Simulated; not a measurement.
**H3N3Si (SMILES [NH-][N+]#[Si]N): density, localisation and related maps**

Input file:

```
crystal:
  periodic: [false, false, false]
  atoms:
    - {symbol: "N", position_ang: [0.264628, -1.595337, -0.243975]}
    - {symbol: N, position_ang: [-0.695132, -0.325865, 1.846032]}
    - {symbol: "N", position_ang: [-0.330755, -0.087044, 2.997454]}
    - {symbol: Si, position_ang: [-1.175024, -1.547576, 0.704203]}
    - {symbol: H, position_ang: [1.135428, -1.121670, -0.048766]}
    - {symbol: H, position_ang: [0.274447, -2.065448, -1.136559]}
    - {symbol: H, position_ang: [-0.445632, 0.935321, 3.177476]}
basis:
  gaussian: {orbitals: def2-TZVPD}
hamiltonian: {xc: {name: PBE0}}
output: {forces: true, orbitals: {seedname: orbitals}}
```

Launched as:

```sh
dft run input.yaml --threads 2 --pin off --max-ram 4350MiB --events-out events.jsonl --progress --plain --runs-dir runs
```

Geometry: B3LYP-D3(BJ)/6-311G**.

Computed with isolated molecule in a Gaussian basis; Kohn-Sham density functional theory, functional PBE0.

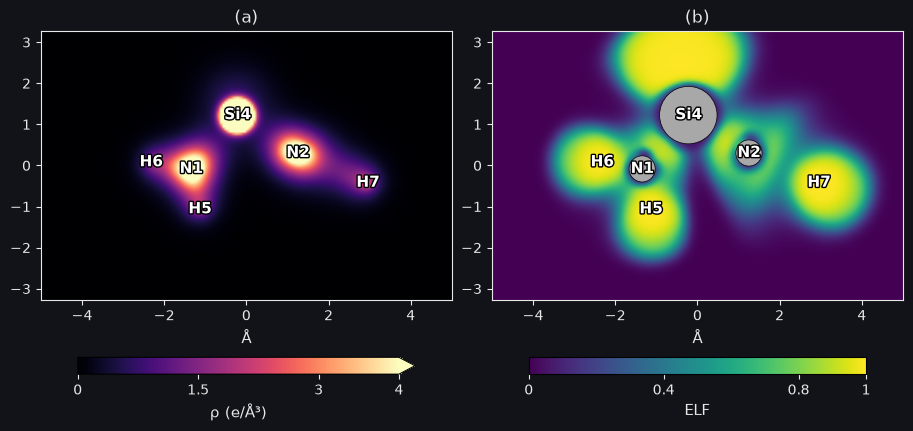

Figure 1. (a) electron density; (b) ELF on the plane of atoms N1, Si4 and N2. Grey discs cover the atomic cores in the ELF map.

Q: What does the map show?

A:
- The section cuts through N, Si and H sites.
- Si–N (1.72 Å): the density is about 1.1 e/Å³ at the midpoint; the ELF peaks at about 0.90 between the atoms, as expected for a shared but strongly polarised pair.
- N–H (1.01 Å): ρ is about 2.9 e/Å³ halfway; the ELF climbs to about 1 towards the hydrogen, as it does in any bond to H: a covalent bond by its length.
- The ELF also peaks beside Si4, away from the bonds: lone-pair regions.

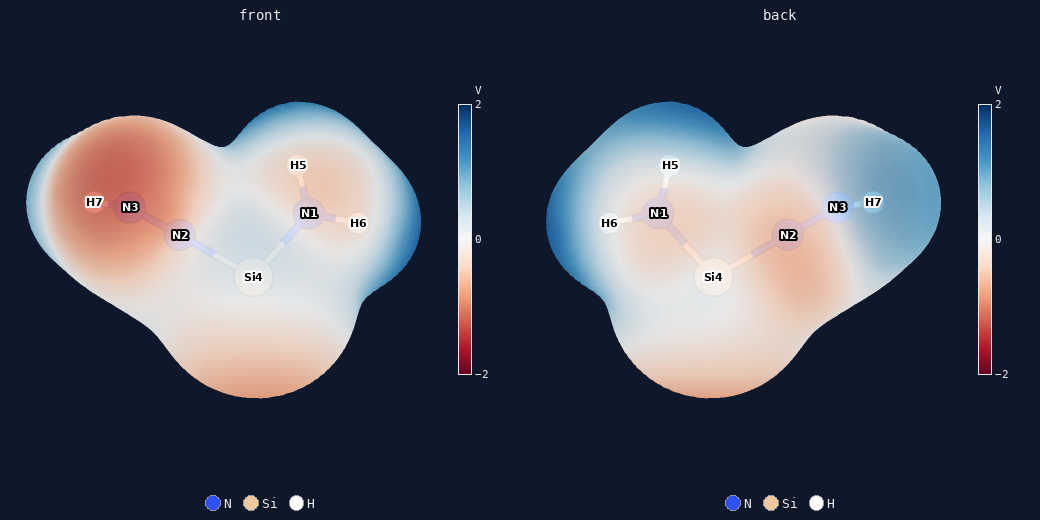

Figure 2. The molecular electrostatic potential painted on the density surface at 0.001 e/bohr³, seen from the front and from behind; the colour scale runs from red (negative) to blue (positive).

Q: Where is the surface potential most negative and most positive?

A: The most negative region (about −1.2 V) lies over N3, the most positive (about +1.5 V) over H6. N3 is a likely acceptor of a hydrogen bond.

Q: What dipole moment does the calculation give?

A: Its dipole moment is 1.90 D.

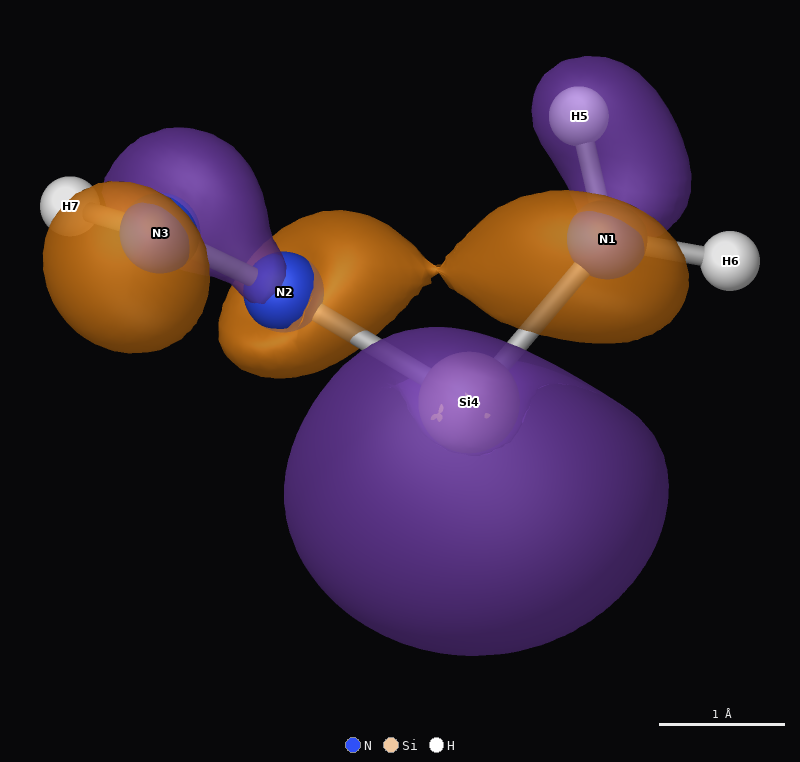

Figure 3. The HOMO−1 at ±0.1 Å⁻³ᐟ² (orange and purple are the two phases), seen across its widest extent.

Q: Where does this orbital lie, and at what energy?

A: By Hirshfeld shares it lies mainly on Si4 (about 70 %), N1 (about 10 %), N3 (about 10 %) and N2 (about 5 %). Its energy is −7.20 eV.

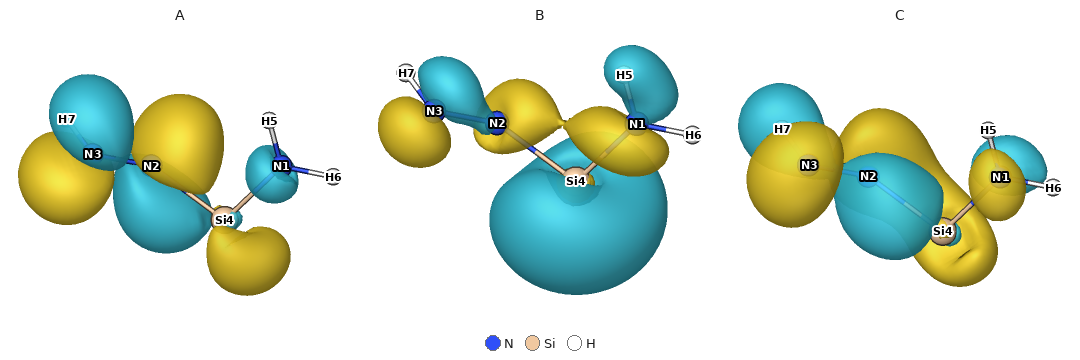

Figure 4. Three frontier orbitals at ±0.1 Å⁻³ᐟ² (yellow and cyan are the two phases), in no order.

Q: Which picture is the HOMO−1, the HOMO and the LUMO?

A: B is the HOMO−1 (−7.20 eV). By Hirshfeld shares it lies mainly on Si4 (about 70 %), N1 (about 10 %), N3 (about 10 %) and N2 (about 5 %). C is the HOMO (−6.07 eV). Its weight (Hirshfeld) is mainly on N2 (about 40 %), N3 (about 30 %), Si4 (about 20 %), H7 (about 10 %) and N1 (about 5 %). A is the LUMO (−1.98 eV). Its weight (Hirshfeld) is mainly on N3 (about 40 %), N2 (about 35 %) and Si4 (about 20 %); π-antibonding (π*) across N3–N2.

Q: What is the HOMO–LUMO gap?

A: 4.09 eV between the orbital energies.

The run behind this (7 atoms in its input) needed 2.9 s of wall time on 2 threads of Arm Neoverse V2. The host was shared, so the time is rough. The program was a development build.
